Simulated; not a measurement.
# Simulated STM of O2 on 2H-MoS2, top site, part 3 of 4

Aim: Tersoff-Hamann images and vacuum spectra of O2 on 2H-MoS2, top site.

Plane-wave DFT, PBE-D3(BJ), built-in PAW (the session's first sound run).

So far. Step 2 (Relaxation): The gap is 1.28 eV.

### 3. Band densities for the images (continued)

Level of this step: plane-wave DFT, PBE-D3(BJ), built-in PAW; Tersoff-Hamann images.

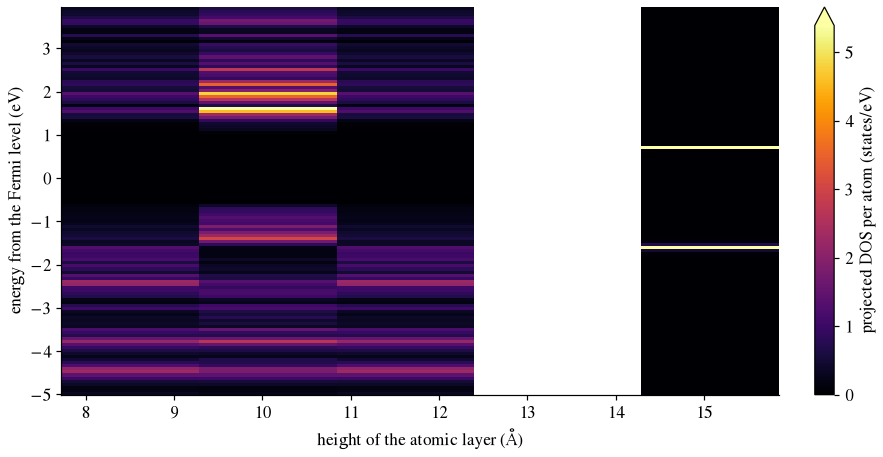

Projected DOS per atom over height of the atomic layer and energy from the Fermi level. Layers: S9 Mo9 S9 O2 from below.

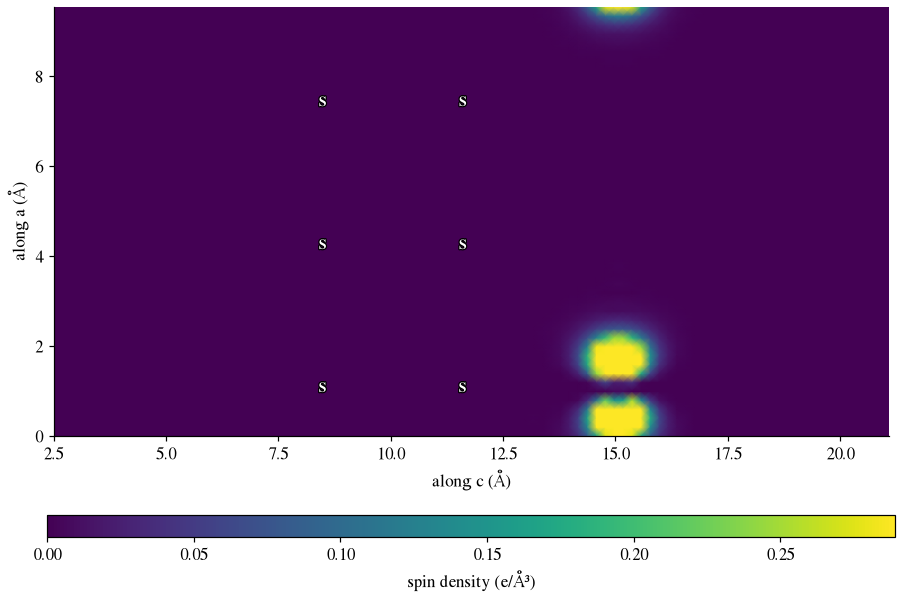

Spin density in the ca plane at fractional y = 0.222, with atoms of S within 0.2 Å of it. The far vacuum is left out of the map.

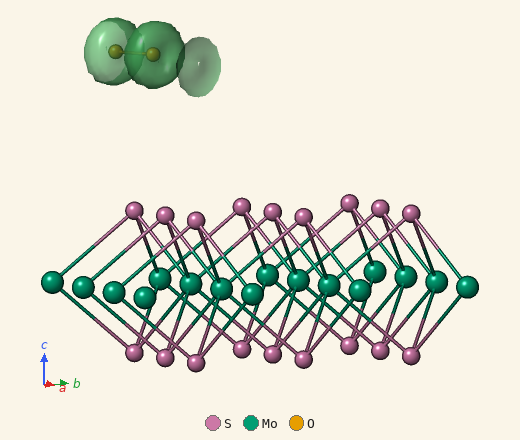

Surface of spin density = 0.22 e/Å³, which holds about 70 % of the integral of its size. Bonds to atoms that aren't drawn are left out.

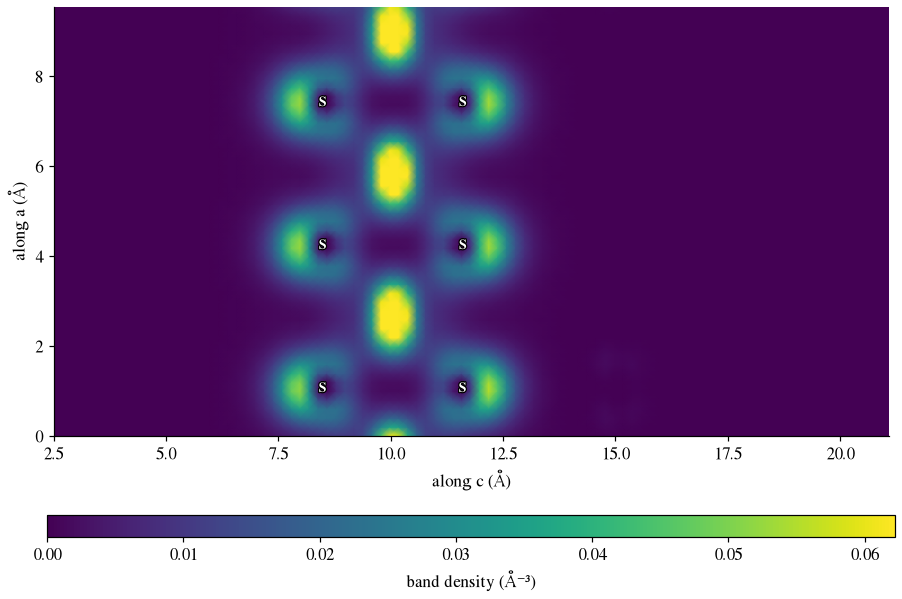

Band density in the ca plane at fractional y = 0.222, with atoms of S within 0.2 Å of it. The far vacuum is left out of the map.

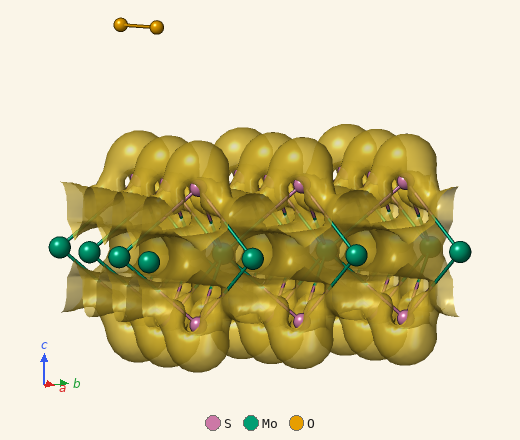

Surface of band density = 0.021 Å⁻³, which holds about 70 % of the integral of its size. Bonds to atoms that aren't drawn are left out.

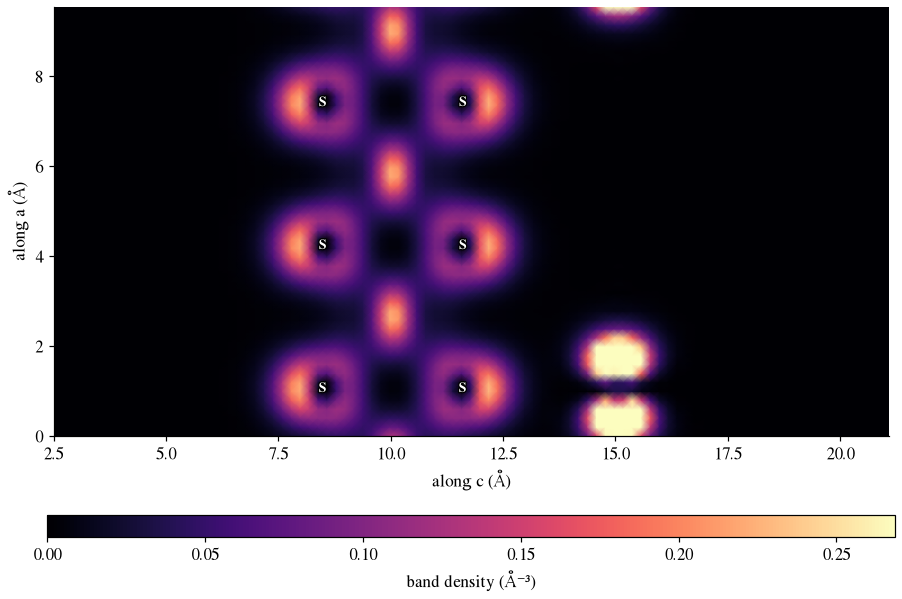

Band density in the ca plane at fractional y = 0.222, with atoms of S within 0.2 Å of it. The far vacuum is left out of the map.

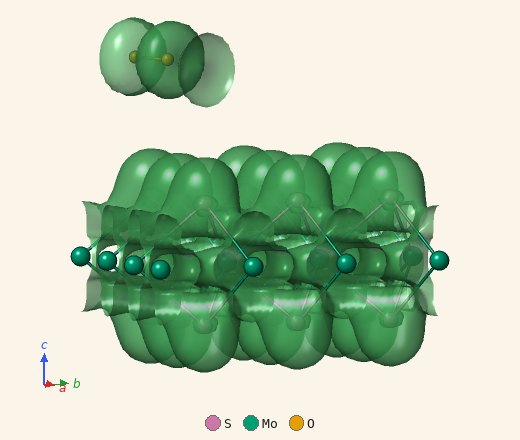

Surface of band density = 0.063 Å⁻³, which holds about 70 % of the integral of its size. Bonds to atoms that aren't drawn are left out.

Over the biases and setpoints the corrugation runs from 0.73 to 2.1 Å.

### 4. A changed input

A run with a changed input: it repeats the earlier run that gave the images with kpoints.mp_grid.grid from [6, 6, 1] to [2, 2, 1]; its output block differs too.

File input.yaml:

```yaml
crystal:
  lattice:
    - [9.54, 0.0, 0.0]
    - [-4.77, 8.2618823521, 0.0]
    - [0.0, 0.0, 23.3625977373]
  atoms:
    - { symbol: S, position: [0.11111111, 0.2222222217, 0.3638294035] }
    - { symbol: S, position: [0.1111552236, 0.5556734499, 0.3639416526] }
    - { symbol: S, position: [0.1111552236, 0.888815107, 0.3639416526] }
    - { symbol: S, position: [0.4445233171, 0.2221805046, 0.3639406427] }
    - { symbol: S, position: [0.4445233171, 0.5556761458, 0.3639406427] }
    - { symbol: S, position: [0.4444528061, 0.8888930697, 0.3639846551] }
    - { symbol: S, position: [0.7776548335, 0.2221735397, 0.3639421623] }
    - { symbol: S, position: [0.7777728039, 0.5555530686, 0.3639895336] }
    - { symbol: S, position: [0.7776548335, 0.8888146271, 0.3639421623] }
    - { symbol: Mo, position: [-3.61083e-05, -5.87605e-05, 0.4305898237] }
    - { symbol: Mo, position: [-3.61083e-05, 0.3333559855, 0.4305898237] }
    - { symbol: Mo, position: [3.6247e-06, 0.666668479, 0.4306979594] }
    - { symbol: Mo, position: [0.3333301259, 1.72776e-05, 0.4306922426] }
    - { symbol: Mo, position: [0.3333964119, 0.3333648726, 0.430590097] }
    - { symbol: Mo, position: [0.3333301259, 0.6666461816, 0.4306922426] }
    - { symbol: Mo, position: [0.6666916686, 1.2501e-05, 0.4306970641] }
    - { symbol: Mo, position: [0.6666592443, 0.3333190576, 0.4307006792] }
    - { symbol: Mo, position: [0.6666592443, 0.66667352, 0.4307006792] }
    - { symbol: S, position: [0.1111119612, 0.2222226473, 0.4971270754] }
    - { symbol: S, position: [0.1110705059, 0.5554352386, 0.4974010916] }
    - { symbol: S, position: [0.1110705059, 0.8889686006, 0.4974010916] }
    - { symbol: S, position: [0.4443614018, 0.2222649203, 0.4974096781] }
    - { symbol: S, position: [0.4443614018, 0.5554298148, 0.4974096781] }
    - { symbol: S, position: [0.4444457189, 0.8888895261, 0.4974168671] }
    - { symbol: S, position: [0.7778954922, 0.2222596811, 0.4974109455] }
    - { symbol: S, position: [0.7777728038, 0.5555530686, 0.4974256201] }
    - { symbol: S, position: [0.7778954922, 0.8889691444, 0.4974109455] }
    - { symbol: O, position: [0.1844881281, 0.2589107307, 0.644394266], spin: 1.0 }
    - { symbol: O, position: [0.0371029867, 0.18521816, 0.6455522517] }
magnetization:
  spin_polarized: true
kpoints:
  mp_grid: { grid: [2, 2, 1] }
hamiltonian:
  xc: pbe
  dispersion: d3bj
scf:
  occupations: { method: fermi_dirac, width: 0.05 }
  convergence: { dr2_threshold: 1.0e-09 }
  n_extra_bands: 40
efield:
  axis: 3
  dipole_correction: true
  ramp_position: 0.97
  ramp_width: 0.06
output:
  band_densities: [{ e_range: [-2.0, 0] }, { e_range: [0, 2.0] }]
  write_potential: true
  write_density: true
  volumetric_format: npy
```

The run is started by

```console
dft run input.yaml --threads 4 --pin off --max-ram 12288MiB --backend cpu --events-out ev --progress --plain --runs-dir out
```

Numbers of over 12 decimals in the logs are rounded to 6 here.

What it wrote:

```text
[...]
Crystal: 29 atoms, lattice volume = 1841.402 Å³
Basis set: ecut = 420 eV, 35983 PW (Γ)
Bands: 163, of which v1, the nominal top of the filled ones, is band 123 counted from 1 (122 counted from 0)
Symmetry: 2 space group operations
k-points: 3 of 4
[...]
Starting moments: Σ|m| = 1 μB on 1 of 29 sites
[...]
SCF iter   1: F=—  HF=-62016.623066 eV  |F-HF|=—  |Δ(HF+E_count)|=         —  Δρ=2.59e-2 (↑2.59e-2 ↓2.42e-2)  dr2=6.13e1  dr2_m=1.15e0  M=2.000 μB ∫|m|=2.029 μB  β_m=0.30  ethr=3.10e-3  p=0.000 e·Å  D=1.04e-7 V/Å  ΔV_dip=-0.00 eV  dr2_dipole=3.72e-10  V_vac-E_F(+/−)=5.63/5.63 eV  ⟨swp⟩=6.3  Hψ=4511  notcnv=0  defer=10
[...]
SCF iter  18: F=-62003.844728 eV  HF=-62003.844728 eV  |F-HF|=4.29e-10  |Δ(HF+E_count)|=  7.79e-10  Δρ=1.47e-7 (↑1.11e-7 ↓1.47e-7)  dr2=8.09e-10  dr2_m=4.04e-11  M=2.000 μB ∫|m|=2.050 μB  ethr=1.00e-12  p=0.006 e·Å  D=5.81e-4 V/Å  ΔV_dip=-0.01 eV  dr2_dipole=8.08e-13  V_vac-E_F(+/−)=5.29/5.30 eV  ⟨swp⟩=13.0  Hψ=4526  notcnv=0
SCF 1 converged in 18 iterations: F = -62003.844728 eV  dr2 = 8.09e-10
[...]
SCF converged after 18 iterations
Magnetization: 2.0000 μB (124.0000 up, 122.0000 down)
Absolute magnetization: 2.0516 μB (∫|ρ↑−ρ↓|, with the PAW one-centre terms)
[...]
Per-site moments (μB) at R_I (Å): [(-4.754752319907912e-5, 0.993880), (2.2914331004755477e-5, 0.993275), (2.2914331004816422e-5, 0.993275), (2.6388484899954257e-5, 0.993267), (2.6388484899895328e-5, 0.993267), (1.943668532743156e-6, 0.993462), (1.772599823000105e-5, 0.993250), (1.9840488995677144e-5, 0.993425), (1.772599823006953e-5, 0.993250), (9.17850821034548e-5, 0.992490), (9.178508210336724e-5, 0.992490), (-1.41 [...]
Free energy (F): -62003.844728 eV
[...]
Internal energy: -62003.844722 eV  (E = F + TS)
E sigma→0 (E₀):  -62003.844725 eV
Entropy (-TS):   -0.000005 eV (-0.000 meV/atom)
Fermi energy:    -0.959421 eV
Dipole field:    D = 0.000581 V/Å  (p = 0.005909 e·Å, saw-weighted, corrected)
Work function:   Φ+ = 5.2902 eV   Φ− = 5.3038 eV
[...]
--- Band table (eV; the first three rows and the last of 6) ---
  k-point 0 ↑: bands = [... 119 lower, -2.5554, -2.5435, -1.6163, -1.6160, -1.5901, 0.0648, 0.0648, 0.6240, ... 36 higher]
  k-point 1 ↑: bands = [... 119 lower, -2.0988, -2.0978, -2.0971, -1.8800, -1.8779, 0.3528, 0.3539, 0.6208, ... 36 higher]
  k-point 2 ↑: bands = [... 119 lower, -2.0986, -2.0982, -2.0967, -1.8795, -1.8783, 0.3515, 0.3545, 0.6208, ... 36 higher]
  k-point 2 ↓: bands = [... 119 lower, -2.0976, -1.8801, -1.8774, -0.3059, -0.2895, 0.3518, 0.3553, 0.6209, ... 36 higher]
--- Band densities, each state counted as filled ---
  window                                       electrons  max residual (eV)  cut levels
  e_range: [-2, 0]                 14.750000 + 12.750000             1.4e-6           0
  e_range: [0, 2]                  13.250000 + 15.250000             4.8e-4           0
```

It took 69 s on 4 threads of Arm Neoverse V2, shared host; peak memory 5.8 GiB; 4.5 min of CPU time.

```csv
quantity,this run,earlier run,difference
dipole along the normal (e·Å),0.005909,0.005932,-2.3e-5
total moment (μB),2.000,2.000,-1.1e-6
decay constant at -2 V (Å⁻¹),1.598,1.598,4.2e-4
decay constant at +2 V (Å⁻¹),1.316,1.322,-0.0060
"corrugation at +2 V, setpoint from 3 Å (Å)",2.018,2.060,-0.042
"corrugation at +2 V, setpoint from 3 Å, polarised tip (Å)",1.792,1.836,-0.043
```

What moves beyond 0.01 in its unit (for the dipole 0.5 % and 5e-5 e·Å, for corrugations under 0.1 Å a tenth of their size): corrugation at +2 V, setpoint from 3 Å, polarised tip (-0.0431 Å) and corrugation at +2 V, setpoint from 3 Å (-0.0421 Å).

The change shows in the results, which are not taken further.

[end of part 3 of 4]

[Logs are printed without paths, hosts, clocks, repeated set-up lines and the standing remarks that a program may print on its own settings, such as how far it seeks lower states.]

[Hosts, paths, dates, database ids (printed as entryN), source tags and the programs' standing remarks are cut or masked in the printed files.]
